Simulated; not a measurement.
# SrNi2As2: elastic constants, part 3 of 4

Aim: for SrNi2As2, find the equilibrium cell, tighten the relaxation for response calculations and get the elastic tensor.

DFT PBEsol, scalar-relativistic, plane waves, PAW. The steps go on from the part before.

## Step 4: The relaxation

The input, input.yaml:

```yaml
crystal:
  lattice:
    - [-2.0523057597, 2.0523057597, 5.0523900255]
    - [2.0523057597, -2.0523057597, 5.0523900255]
    - [2.0523057597, 2.0523057597, -5.0523900255]
  atoms:
    - { symbol: Sr, position: [0.0, 0.0, 0.0] }
    - { symbol: Ni, position: [0.25, 0.75, 0.5] }
    - { symbol: Ni, position: [0.75, 0.25, 0.5] }
    - { symbol: As, position: [0.6364272736, 0.6364272736, 0.0] }
    - { symbol: As, position: [0.3635727264, 0.3635727264, 0.0] }
basis:
  ecutwfc: 420
kpoints:
  mp_grid: { grid: [12, 12, 12] }
hamiltonian:
  xc: pbesol
scf:
  occupations: { method: gaussian, width: 0.1 }
output:
  forces: true
  stress: true
  eigenvalues: true
  write_density: true
  write_potential: true
  elf: true
  volumetric_format: npy
relax:
  adjacent_minimum: "off"
  f_tol: 0.005
  max_steps: 80
  cell: { stress_tol: 0.05 }
```

Run with:

```
$ dft run input.yaml --threads 2 --pin off --max-ram 5120MiB --backend cpu --events-out ev --progress --plain --runs-dir out
```

Standard output:

```text
Warning: RAYON_NUM_THREADS=2 ignored (pool sized by the plan → 2); use --threads N
Engine: dft, aarch64-unknown-linux-gnu
Pseudopotentials: kind: paw
Pseudopotential: Sr, paw, valence charge 10, recommended cutoff 420 eV (normal), Sr.paw
Pseudopotential: Ni, paw, valence charge 18, recommended cutoff 420 eV (normal), Ni.paw
Pseudopotential: As, paw, valence charge 15, recommended cutoff 420 eV (normal), As.paw
Functional definition: PBEsol
  exchange = pbesol_x
  correlation = pbesol_c
Crystal: 5 atoms, lattice volume = 85.122 Å³
Basis set: ecut = 420 eV, 1677 PW (Γ), exchange–correlation on 80×80×80 points (8 copies of the dense FFT grid, shifted against one another)
Bands: 46, of which v1, the nominal top of the filled ones, is band 38 counted from 1 (37 counted from 0)
Symmetry: 16 space group operations
Space group: I4/mmm (ITA 139), of the structure as read, at distance tolerance 4.4e-5 Å
k-points: 163 of 1728
Non-local potential: Sr, projectors of the file, l = 0: 3, l = 1: 2, l = 2: 2
Non-local potential: Ni, projectors of the file, l = 0: 3, l = 1: 2, l = 2: 3, l = 3: 1
Non-local potential: As, projectors of the file, l = 0: 2, l = 1: 2, l = 2: 3, l = 3: 1
PAW form: soft (Blöchl's): semilocal exchange-correlation on the pseudo side does not see the compensation charge
PAW frozen core: Sr, regenerated for the run's functional, and the local potential with it (the file was generated under x = pbe(κ = 0.804, μ = 0.2195149727645171), c = pbe(β = 0.06672455060314922))
PAW frozen core: Ni, regenerated for the run's functional, and the local potential with it (the file was generated under x = pbe(κ = 0.804, μ = 0.2195149727645171), c = pbe(β = 0.06672455060314922))
PAW frozen core: As, regenerated for the run's functional, and the local potential with it (the file was generated under x = pbe(κ = 0.804, μ = 0.2195149727645171), c = pbe(β = 0.06672455060314922))
PAW one-centre angular grid: Sr, 110 points (default); XC on 64 Gauss nodes
PAW one-centre angular grid: Ni, 590 points (default); XC on 64 Gauss nodes
PAW one-centre angular grid: As, 590 points (default); XC on 64 Gauss nodes
Initial density: superposition of atomic densities (neutral atoms: chi_scale 0, normalization atom), corrected by the library's trained network
Initial wavefunctions: pseudopotential atomic-orbital guess
Functional: x = pbesol(κ = 0.804, μ = 0.12345679012345678), c = pbesol(β = 0.046)
SCF iter   1: F=—  HF=-24731.730643 eV  |F-HF|=—  |Δ(HF+E_count)|=         —  Δρ=9.37e-3  dr2=3.71e-2  ethr=1.77e-3  ⟨swp⟩=6.9  Hψ=30975  notcnv=0  defer=82
preconditioner: auto → Kerker (q_TF=auto, 2.677 Å⁻¹)  [metal: Δε(μ)=0.005 eV  Ē_g=9.483 eV  σ=0.100 eV  W_gap=0.03  n_scr=32 (ndim 8)  ℏωp=24.8 eV  f_vac=0.000  D(μ)=2.73/eV (n_scr^D=14)]
SCF iter   2: F=—  HF=-24731.726649 eV  |F-HF|=—  |Δ(HF+E_count)|=   3.99e-3  Δρ=3.64e-3  dr2=7.43e-3  ethr=4.88e-5  ⟨swp⟩=2.0  Hψ=13604  notcnv=0  defer=119
SCF iter   3: F=—  HF=-24731.725585 eV  |F-HF|=—  |Δ(HF+E_count)|=   1.06e-3  Δρ=6.75e-4  dr2=5.53e-4  ethr=9.78e-6  ⟨swp⟩=2.0  Hψ=8487  notcnv=0  defer=119
SCF iter   4: F=—  HF=-24731.725483 eV  |F-HF|=—  |Δ(HF+E_count)|=   1.02e-4  Δρ=3.68e-4  dr2=1.84e-4  ethr=7.28e-7  ⟨swp⟩=2.0  Hψ=11360  notcnv=0  defer=119
SCF iter   5: F=—  HF=-24731.725453 eV  |F-HF|=—  |Δ(HF+E_count)|=   2.96e-5  Δρ=1.77e-4  dr2=3.92e-5  ethr=2.42e-7  ⟨swp⟩=2.0  Hψ=11830  notcnv=0  defer=119
SCF iter   6: F=—  HF=-24731.725449 eV  |F-HF|=—  |Δ(HF+E_count)|=   3.87e-6  Δρ=4.70e-5  dr2=2.52e-6  ethr=5.16e-8  ⟨swp⟩=2.0  Hψ=11894  notcnv=0  defer=119
SCF iter   7: F=—  HF=-24731.725448 eV  |F-HF|=—  |Δ(HF+E_count)|=   1.25e-6  Δρ=5.05e-5  dr2=3.06e-6  ethr=3.32e-9  ⟨swp⟩=2.0  Hψ=12279  notcnv=0  defer=119
SCF iter   8: F=—  HF=-24731.725448 eV  |F-HF|=—  |Δ(HF+E_count)|=   3.74e-7  Δρ=2.10e-5  dr2=7.08e-7  ethr=3.32e-9  ⟨swp⟩=1.6  Hψ=7178  notcnv=0  defer=119
SCF iter   9: F=-24731.725448 eV  HF=-24731.725448 eV  |F-HF|=7.20e-8  |Δ(HF+E_count)|=   1.25e-7  Δρ=6.99e-6  dr2=7.58e-8  ethr=1.32e-10  ⟨swp⟩=13.0  Hψ=60495  notcnv=0
SCF 1 converged in 9 iterations: F = -24731.725448 eV  dr2 = 7.58e-8
relax step   1: F+E_penalty+E_count = -24731.72544767 eV  Δ(F+E_penalty+E_count) = +0.000e0 eV  max|allowed force component| = 1.042e-1 eV/Å  Δτ_max = 0.0000 Å  P = +0.201 GPa  Ω = 85.122 Å³  (9 SCF iters, dr2 threshold 1.00e-7 eV, accepted)
Crystal: 5 atoms, lattice volume = 85.611 Å³
Initial density: handed on by an earlier stage of this run
Initial wavefunctions: those handed on with the density
iter 1 solved again at ethr=7.93e-7 eV; its pass at ethr=3.10e-3 eV (dr2=6.03e-4 eV) is discarded
SCF iter   1: F=—  HF=-24731.727244 eV  |F-HF|=—  |Δ(HF+E_count)|=         —  Δρ=1.01e-3  dr2=6.30e-4  ethr=7.93e-7  ⟨swp⟩=2.0  Hψ=32292  notcnv=0
preconditioner: auto → Kerker (q_TF=auto, 2.675 Å⁻¹)  [metal: Δε(μ)=0.011 eV  Ē_g=9.487 eV  σ=0.100 eV  W_gap=0.06  n_scr=32 (ndim 8)  ℏωp=24.7 eV  f_vac=0.000  D(μ)=2.73/eV (n_scr^D=14)]
SCF iter   2: F=—  HF=-24731.727141 eV  |F-HF|=—  |Δ(HF+E_count)|=   1.03e-4  Δρ=5.17e-4  dr2=2.11e-4  ethr=7.93e-7  ⟨swp⟩=1.0  Hψ=7498  notcnv=0
SCF iter   3: F=—  HF=-24731.727077 eV  |F-HF|=—  |Δ(HF+E_count)|=   6.42e-5  Δρ=1.03e-4  dr2=1.37e-5  ethr=2.78e-7  ⟨swp⟩=2.0  Hψ=9777  notcnv=0
SCF iter   4: F=—  HF=-24731.727074 eV  |F-HF|=—  |Δ(HF+E_count)|=   3.35e-6  Δρ=4.37e-5  dr2=2.90e-6  ethr=1.81e-8  ⟨swp⟩=2.0  Hψ=12342  notcnv=0
iter 5 did not close the SCF: its close was put off for the readings that it lacked (scf_convergence_deferred on its scf_iter line)
SCF iter   5: F=-24731.727073 eV  HF=-24731.727073 eV  |F-HF|=3.22e-7  |Δ(HF+E_count)|=   8.32e-7  Δρ=1.37e-5  dr2=3.66e-7  ethr=3.81e-9  ⟨swp⟩=2.0  Hψ=10741  notcnv=0
SCF iter   6: F=-24731.727073 eV  HF=-24731.727073 eV  |F-HF|=5.11e-8  |Δ(HF+E_count)|=   8.22e-8  Δρ=8.24e-6  dr2=4.05e-8  ethr=4.82e-10  ⟨swp⟩=8.1  Hψ=59243  notcnv=0
SCF 2 converged in 6 iterations: F = -24731.727073 eV  dr2 = 4.05e-8
relax step   2: F+E_penalty+E_count = -24731.72707269 eV  Δ(F+E_penalty+E_count) = -1.625e-3 eV  max|allowed force component| = 4.404e-2 eV/Å  Δτ_max = 0.0108 Å  P = -0.122 GPa  Ω = 85.611 Å³  energy of the carried Pulay correction = -8.288e-5 eV  (6 SCF iters, dr2 threshold 5.00e-7 eV, accepted)
Crystal: 5 atoms, lattice volume = 85.642 Å³
iter 1 solved again at ethr=1.43e-7 eV; its pass at ethr=3.10e-3 eV (dr2=1.09e-4 eV) is discarded
SCF iter   1: F=—  HF=-24731.727308 eV  |F-HF|=—  |Δ(HF+E_count)|=         —  Δρ=4.45e-4  dr2=1.12e-4  ethr=1.43e-7  ⟨swp⟩=2.1  Hψ=32204  notcnv=0
preconditioner: auto → Kerker (q_TF=auto, 2.675 Å⁻¹)  [metal: Δε(μ)=0.002 eV  Ē_g=9.488 eV  σ=0.100 eV  W_gap=0.01  n_scr=32 (ndim 8)  ℏωp=24.7 eV  f_vac=0.000  D(μ)=2.74/eV (n_scr^D=14)]
SCF iter   2: F=—  HF=-24731.727291 eV  |F-HF|=—  |Δ(HF+E_count)|=   1.68e-5  Δρ=1.94e-4  dr2=2.38e-5  ethr=1.43e-7  ⟨swp⟩=1.0  Hψ=7498  notcnv=0
SCF iter   3: F=—  HF=-24731.727286 eV  |F-HF|=—  |Δ(HF+E_count)|=   5.00e-6  Δρ=5.90e-5  dr2=2.77e-6  ethr=3.13e-8  ⟨swp⟩=2.4  Hψ=10751  notcnv=0
SCF iter   4: F=—  HF=-24731.727285 eV  |F-HF|=—  |Δ(HF+E_count)|=   4.72e-7  Δρ=1.41e-5  dr2=2.94e-7  ethr=3.65e-9  ⟨swp⟩=2.1  Hψ=9970  notcnv=0
iter 5 did not close the SCF: its close was put off for the readings that it lacked (scf_convergence_deferred on its scf_iter line)
SCF iter   5: F=-24731.727285 eV  HF=-24731.727285 eV  |F-HF|=5.03e-8  |Δ(HF+E_count)|=   7.93e-8  Δρ=5.16e-6  dr2=4.12e-8  ethr=3.87e-10  ⟨swp⟩=2.0  Hψ=12010  notcnv=0
SCF iter   6: F=-24731.727285 eV  HF=-24731.727285 eV  |F-HF|=4.67e-9  |Δ(HF+E_count)|=   1.45e-8  Δρ=2.34e-6  dr2=5.83e-9  ethr=5.42e-11  ⟨swp⟩=6.9  Hψ=52189  notcnv=0
SCF 3 converged in 6 iterations: F = -24731.727285 eV  dr2 = 5.83e-9
relax step   3: F+E_penalty+E_count = -24731.72728530 eV  Δ(F+E_penalty+E_count) = -2.126e-4 eV  max|allowed force component| = 6.144e-3 eV/Å  Δτ_max = 0.0044 Å  P = -0.033 GPa  Ω = 85.642 Å³  energy of the carried Pulay correction = -8.812e-5 eV  (6 SCF iters, dr2 threshold 1.21e-7 eV, accepted)
Crystal: 5 atoms, lattice volume = 85.633 Å³
iter 1 solved again at ethr=1.41e-8 eV; its pass at ethr=3.10e-3 eV (dr2=1.07e-5 eV) is discarded
SCF iter   1: F=—  HF=-24731.727303 eV  |F-HF|=—  |Δ(HF+E_count)|=         —  Δρ=1.15e-4  dr2=1.07e-5  ethr=1.41e-8  ⟨swp⟩=2.1  Hψ=31231  notcnv=0
preconditioner: auto → Kerker (q_TF=auto, 2.675 Å⁻¹)  [metal: Δε(μ)=0.001 eV  Ē_g=9.489 eV  σ=0.100 eV  W_gap=0.01  n_scr=32 (ndim 8)  ℏωp=24.7 eV  f_vac=0.000  D(μ)=2.74/eV (n_scr^D=14)]
SCF iter   2: F=—  HF=-24731.727299 eV  |F-HF|=—  |Δ(HF+E_count)|=   3.72e-6  Δρ=4.10e-5  dr2=2.11e-6  ethr=1.41e-8  ⟨swp⟩=1.0  Hψ=7498  notcnv=0
SCF iter   3: F=—  HF=-24731.727297 eV  |F-HF|=—  |Δ(HF+E_count)|=   2.51e-6  Δρ=2.02e-5  dr2=4.68e-7  ethr=2.77e-9  ⟨swp⟩=1.8  Hψ=8666  notcnv=0
SCF iter   4: F=—  HF=-24731.727296 eV  |F-HF|=—  |Δ(HF+E_count)|=   6.07e-8  Δρ=5.41e-6  dr2=3.53e-8  ethr=6.16e-10  ⟨swp⟩=2.0  Hψ=8627  notcnv=0
iter 5 did not close the SCF: its close was put off for the readings that it lacked (scf_convergence_deferred on its scf_iter line)
SCF iter   5: F=-24731.727296 eV  HF=-24731.727296 eV  |F-HF|=1.32e-9  |Δ(HF+E_count)|=   9.53e-9  Δρ=1.51e-6  dr2=2.01e-9  ethr=4.65e-11  ⟨swp⟩=2.5  Hψ=13887  notcnv=0
SCF iter   6: F=-24731.727296 eV  HF=-24731.727296 eV  |F-HF|=6.37e-10  |Δ(HF+E_count)|=  5.09e-11  Δρ=6.44e-7  dr2=4.69e-10  ethr=2.65e-12  ⟨swp⟩=5.8  Hψ=46482  notcnv=0
SCF 4 converged in 6 iterations: F = -24731.727296 eV  dr2 = 4.69e-10
relax step   4: F+E_penalty+E_count = -24731.72729648 eV  Δ(F+E_penalty+E_count) = -1.118e-5 eV  max|allowed force component| = 2.513e-4 eV/Å  Δτ_max = 0.0006 Å  P = +0.002 GPa  Ω = 85.633 Å³  energy of the carried Pulay correction = -8.654e-5 eV  (6 SCF iters, dr2 threshold 2.36e-9 eV, accepted)
Initial wavefunctions: pseudopotential atomic-orbital guess (no wavefunctions were taken with the density)
iter 1 solved again at ethr=7.52e-6 eV; its pass at ethr=3.10e-3 eV (dr2=5.71e-3 eV) is discarded
SCF iter   1: F=—  HF=-24731.727322 eV  |F-HF|=—  |Δ(HF+E_count)|=         —  Δρ=2.13e-4  dr2=9.50e-7  ethr=7.52e-6  ⟨swp⟩=2.4  Hψ=46138  notcnv=0
eigensolver tolerance schedule: the retry pair's looser diagonalisation over-reported the residual by 6014.10 of it (diagonalisation noise at an unbounded share of the residual, at the tolerance the schedule requests for it); recorded, not acted on — ethr = c·dr2/N_el stays at c = 1.0e-1
preconditioner: auto → Kerker (q_TF=auto, 2.675 Å⁻¹)  [metal: Δε(μ)=0.001 eV  Ē_g=9.490 eV  σ=0.100 eV  W_gap=0.01  n_scr=32 (ndim 8)  ℏωp=24.7 eV  f_vac=0.000  D(μ)=2.74/eV (n_scr^D=14)]
SCF iter   2: F=—  HF=-24731.727367 eV  |F-HF|=—  |Δ(HF+E_count)|=   4.51e-5  Δρ=1.09e-4  dr2=2.33e-7  ethr=1.25e-9  ⟨swp⟩=3.9  Hψ=20347  notcnv=0
SCF iter   3: F=—  HF=-24731.727380 eV  |F-HF|=—  |Δ(HF+E_count)|=   1.31e-5  Δρ=2.13e-5  dr2=2.84e-8  ethr=3.07e-10  ⟨swp⟩=2.0  Hψ=8836  notcnv=0
SCF iter   4: F=—  HF=-24731.727380 eV  |F-HF|=—  |Δ(HF+E_count)|=   4.68e-7  Δρ=1.80e-6  dr2=2.76e-10  ethr=3.74e-11  ⟨swp⟩=2.6  Hψ=12189  notcnv=0
SCF iter   5: F=—  HF=-24731.727380 eV  |F-HF|=—  |Δ(HF+E_count)|=   3.31e-9  Δρ=2.27e-7  dr2=7.15e-11  ethr=1.00e-12  ⟨swp⟩=1.5  Hψ=8919  notcnv=0
SCF iter   6: F=-24731.727380 eV  HF=-24731.727380 eV  |F-HF|=2.55e-11  |Δ(HF+E_count)|=  7.28e-12  Δρ=9.32e-8  dr2=1.54e-11  ethr=1.00e-12  ⟨swp⟩=7.1  Hψ=39911  notcnv=0
SCF 5 converged in 6 iterations: F = -24731.727380 eV  dr2 = 1.54e-11
relax step   5: F+E_penalty+E_count = -24731.72738032 eV  Δ(F+E_penalty+E_count) = -8.384e-5 eV  max|allowed force component| = 2.333e-4 eV/Å  Δτ_max = 0.0000 Å  P = +0.002 GPa  Ω = 85.633 Å³  stress off target by 9.89e-3 GPa  SCF on the basis re-selected at this cell (its energy is not comparable with the rows above)  (6 SCF iters)
basis re-selected at this cell: Δ(F+E_penalty+E_count) = -8.384e-5 eV, ΔP = -0.000 GPa vs the last step (what re-selecting the basis moved, of the pressure what is left beyond the Pulay correction that the steps carried, after the strain that the cell walked since its last selection, with what the two solves' SCF thresholds leave and, on support functions, any second-order correction that the steps lacked; it is no measure of the basis error at this ecutwfc). This SCF's stress stands 9.89e-3 GPa from its target on what of the cell is left free (relax.cell.stress_tol is 5.00e-2 GPa) and its largest allowed force component is 2.33e-4 eV/Å (relax.f_tol is 5.00e-3 eV/Å): within both
SCF converged after 6 iterations
Free energy (F): -24731.727380 eV
Harris-Foulkes:  -24731.727380 eV  (|F-HF|=2.55e-11)
Internal energy: -24731.713689 eV  (E = F + TS)
E sigma→0 (E₀):  -24731.720535 eV
Entropy (-TS):   -0.013692 eV (-2.738 meV/atom)
Fermi energy:    13.590078 eV
--- Per-component energies (eV) ---
  E_band       = -1145.418610
  E_kinetic    = 1027.521386
  E_local      = -13407.315910  (includes V_loc(G=0)·N_el)
  E_nonlocal   = 151.797791
  E_hartree    = 6136.303494
  E_xc         = -500.676457
  E_vxc        = -542.414368  (∫ρ·V_xc dr)
  E_paw        = -9432.104051  (= ΣΔE_a)
  E_vpaw       = -647.615553  (= ΣTr[D̂ρ^β])
  E_aug_tail   = 0.000875  (compensation charges beyond the density's cutoff)
  E_ewald      = -8709.702599
  E_core_change = 2.461782  (= ΣΔE_core)
  E_smearing   = -0.013692  (= −TS)
  E_closure    = -0.000000  (closes the sum)
  Σ components = -24731.727380   (vs F -24731.727380, Δ=0.00e0)
--- Forces (eV/Å), atoms counted from 1 ---
  atom   1  Sr     0.00000000     0.00000000     0.00000000
  atom   2  Ni     0.00000000     0.00000000     0.00000000
  atom   3  Ni     0.00000000    -0.00000000     0.00000000
  atom   4  As     0.00000000     0.00000000    -0.00023325
  atom   5  As     0.00000000     0.00000000     0.00023325
  max |Σ_I F_I| component: 3.47e-18 eV/Å
--- Stress (GPa, compression-positive) ---
       -0.001995       0.000000      -0.000000
        0.000000      -0.001995       0.000000
        0.000000      -0.000000       0.009894
  P = ⅓ Tr σ = 0.0020 GPa (0.020 kbar)
--- Band table (eV; the first three rows and the last of 163) ---
  k-point 0: bands = ["-89.2424", "-89.2398", "-49.8179", "-49.8179", "-49.8156", "-49.8120", "-49.7987", "-49.7987", "-22.2675", "-22.2419", "-22.2419", "-22.2334", "-22.2331", "-22.2331", "-22.1758", "-22.1754", "-22.1656", "-22.1621", "-21.1316", "-3.3050", "-3.2268", "-3.2268", "0.4108", "3.1852", "7.5155", "9.8625", "9.8625", "10.2450", "10.2450", "10.4758", "10.7681", "11.8887", "12.0528", "12.1317", "12.2583", "12.2583", "12.7274", "14.1591", "14.6432", "14.6432", "16.4995", "16.5186", "16.6935", "18.2915", "19.2463", "19.6487"]
  k-point 1: bands = ["-89.2423", "-89.2399", "-49.8180", "-49.8165", "-49.8155", "-49.8121", "-49.8002", "-49.7986", "-22.2675", "-22.2422", "-22.2419", "-22.2334", "-22.2332", "-22.2329", "-22.1756", "-22.1754", "-22.1655", "-22.1622", "-21.1300", "-3.2992", "-3.2575", "-3.2395", "0.5235", "3.1542", "7.6009", "9.6509", "9.8716", "9.9824", "10.2932", "10.5388", "10.8230", "11.8619", "12.0450", "12.0758", "12.1394", "12.2145", "12.8289", "13.7220", "14.2142", "15.3271", "16.6518", "16.9704", "17.0071", "18.6583", "19.1926", "19.2356"]
  k-point 2: bands = ["-89.2421", "-89.2401", "-49.8184", "-49.8151", "-49.8127", "-49.8124", "-49.8041", "-49.7983", "-22.2675", "-22.2431", "-22.2420", "-22.2335", "-22.2333", "-22.2327", "-22.1752", "-22.1752", "-22.1655", "-22.1624", "-21.1257", "-3.3261", "-3.2844", "-3.2743", "0.8160", "3.0815", "7.7586", "9.2581", "9.3678", "9.8987", "10.3955", "10.7022", "10.9293", "11.8186", "11.9451", "11.9900", "11.9932", "12.0992", "12.9172", "13.3028", "13.6890", "16.4288", "16.6718", "17.3895", "18.0962", "18.2704", "18.9274", "19.2652"]
  k-point 162: bands = ["-89.2424", "-89.2398", "-49.8179", "-49.8179", "-49.8156", "-49.8120", "-49.7987", "-49.7987", "-22.2686", "-22.2439", "-22.2439", "-22.2324", "-22.2310", "-22.2310", "-22.1769", "-22.1743", "-22.1645", "-22.1632", "-21.1307", "-3.4059", "-3.2283", "-3.2283", "1.5589", "1.6466", "8.4921", "9.9285", "9.9285", "10.0320", "10.0320", "10.4866", "10.7861", "11.4548", "12.1348", "12.4262", "12.4262", "12.7274", "13.8662", "14.0084", "14.4513", "15.6515", "15.6602", "15.6602", "18.1957", "18.2350", "18.7663", "18.7663"]
--- Relaxed structure (4 steps of the walk, 4 accepted, 1 SCFs on fresh bases) ---
  F+E_penalty+E_count = -24731.72738032 eV   max|allowed force component| = 2.333e-4 eV/Å   (the final SCF, on the basis selected at the relaxed cell)
  cell:  # Å, volume = 85.6325 Å³
    - [-2.055981370492031, 2.055981370492031, 5.0645442886407075]
    - [2.055981370492031, -2.055981370492031, 5.0645442886407075]
    - [2.055981370492031, 2.055981370492031, -5.0645442886407075]
  atoms:
    - { symbol: Sr, position: [3.4334710250425164e-20, 3.433471025042518e-20, 1.6202451334990944e-35] }
    - { symbol: Ni, position: [0.24999999999999992, 0.75, 0.49999999999999994] }
    - { symbol: Ni, position: [0.75, 0.24999999999999992, 0.49999999999999994] }
    - { symbol: As, position: [0.6379900385483098, 0.6379900385483098, 2.19185776987577e-35] }
    - { symbol: As, position: [0.36200996145169007, 0.36200996145169007, 1.060073538855164e-35] }
```

Run time: 89 s. Hardware: 2 threads of Arm Neoverse V2, shared host; peak memory 0.75 GiB.

Step by step:

```csv
step,E - E(step 1) (eV/cell),largest force component (eV/Å),pressure (GPa),volume (Å³)
1,0.0000,0.1042,0.20,85.12
2,-0.0016,0.0440,-0.12,85.61
3,-0.0018,0.0061,-0.03,85.64
4,-0.0018,0.0003,0.00,85.63
5,-0.0019,0.0002,0.00,85.63
```

Step 1 is the start. Step 5 repeats the geometry before it on a plane-wave basis chosen anew for that cell, so its energy need not be comparable with the rows above.

Lengths and angles in the start's conventional setting:

|  | before | after | change |
| --- | --- | --- | --- |
| a (Å) | 4.105 | 4.112 | +0.2 % |
| b (Å) | 4.105 | 4.112 | +0.2 % |
| c (Å) | 10.105 | 10.129 | +0.2 % |
| volume (Å³/atom) | 17.02 | 17.13 | +0.6 % |
| shortest distance (Å) | 2.351 | 2.348 | -0.1 % |
| space group (0.01 Å) | I4/mmm | I4/mmm | same |

The run keeps the 16 symmetry operations of the start, so it could not have lowered the symmetry.

Axes a, b and c in the maps are those of this run's conventional cell (a, b, c = 4.112, 4.112, 10.129 Å).

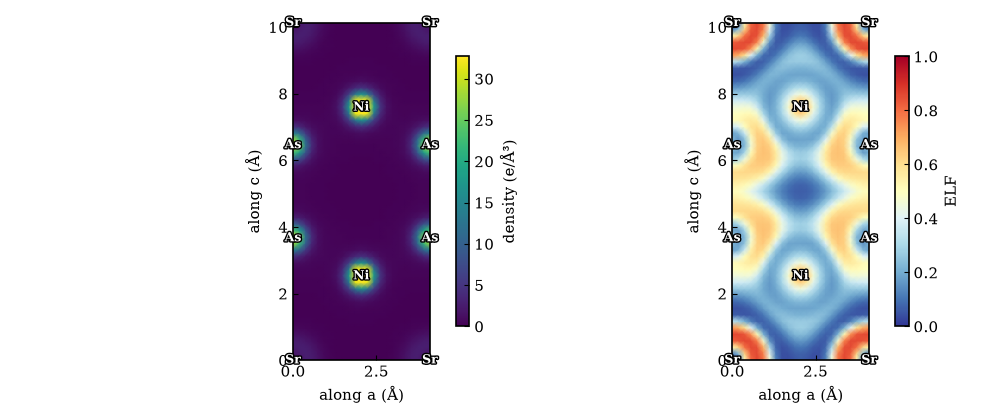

Density (left) and ELF (right) in a lattice plane of the grid's cell (edges 4.11 and 10.13 Å, at 0.000 of the third edge), which holds Sr and Ni and As. Only atoms in the plane are labelled; the density scale stops at 32.70 e/Å³. Both are smooth fields of the valence electrons: close to the nuclei they are not physical.

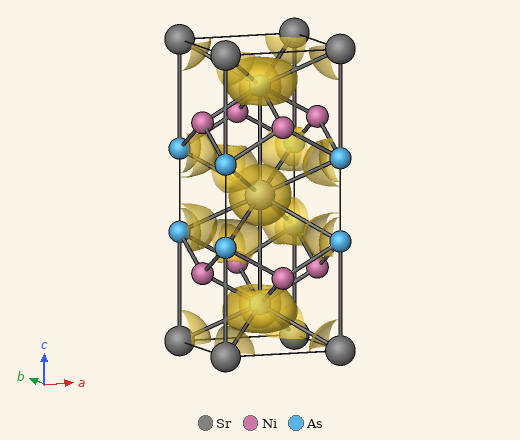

Surface of ELF = 0.60, drawn in one cell.

Maxima of ELF outside the ion cores: 0.66 beside As, off the lines to its neighbours, 1.0 Å from As.

(Part 3 of 4 ends here.)
